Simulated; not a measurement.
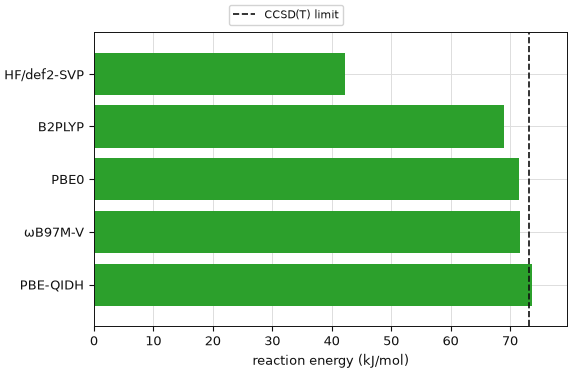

Electronic reaction energy of C₂H₆OS (CSCO) + InH₃O ([OH][InH2]) → CH₅InO (C[O][InH2]) + CH₄OS (OCS) (SMILES in brackets) at several levels (functionals in def2-TZVPP unless a basis is named), isolated molecules at PBE0-D4 triple-zeta geometries, minima by their frequencies, no zero-point or thermal terms. The line is frozen-core CCSD(T) at the basis limit (MP2 extrapolated from triple and quadruple zeta, plus CCSD(T) less MP2 in a smaller set). B2PLYP and PBE-QIDH hold a correlation term that converges slowly with the basis, so part of the distance to the limit is basis error. No dispersion term is added to B2PLYP, PBE0 and PBE-QIDH. The distance of HF/def2-SVP to the limit includes basis error. Core potentials past Kr. The limit lies 4.4 kJ/mol from CCSD(T)/def2-TZVPP, so the line itself is uncertain by a part of that.

> What do zero-point energy and temperature add?

Zero-point change −5.2 kJ/mol; at 298.15 K and 1 bar the CCSD(T) limit plus thermal terms gives an enthalpy of reaction of 68.9 and a free energy of 65.7 kJ/mol (harmonic PBE0-D4 modes, ideal gas).

> What range do the values span, the line included?

From 42.2 kJ/mol (HF/def2-SVP) to 73.8 kJ/mol (PBE-QIDH).

Caveats: outer-core shells are correlated without core-valence functions, which makes the correlated values less sure; spin-orbit coupling is left out, and with In it can shift these values; one conformer of each flexible molecule.
